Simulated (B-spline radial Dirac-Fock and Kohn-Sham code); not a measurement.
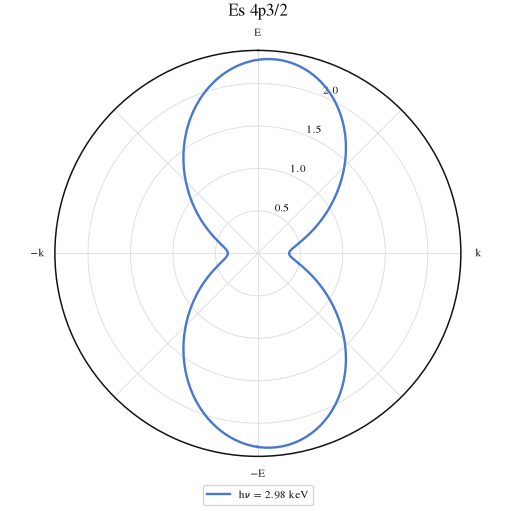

**Figure.** Angular distribution of photoelectrons from N3 (4p3/2) in the plane of the polarisation E (up) and the photon direction k (right), relative to an isotropic one. The figure is for neutral einsteinium. Level of theory: a Dirac–Hartree–Slater potential; 1 + βP₂(cos θ) + (δ + γ cos²θ) sin θ cos φ with E1 and E1–E2 terms; calculated with a B-spline radial code. Open shells are averaged over j.

At 2.98 keV, β = 1.279, γ = 0.323 and δ = 0.007. At 2.98 keV the emission 45° forward of E is 1.2 times that 45° backward, and the lobe peaks 5.0° from E towards k.
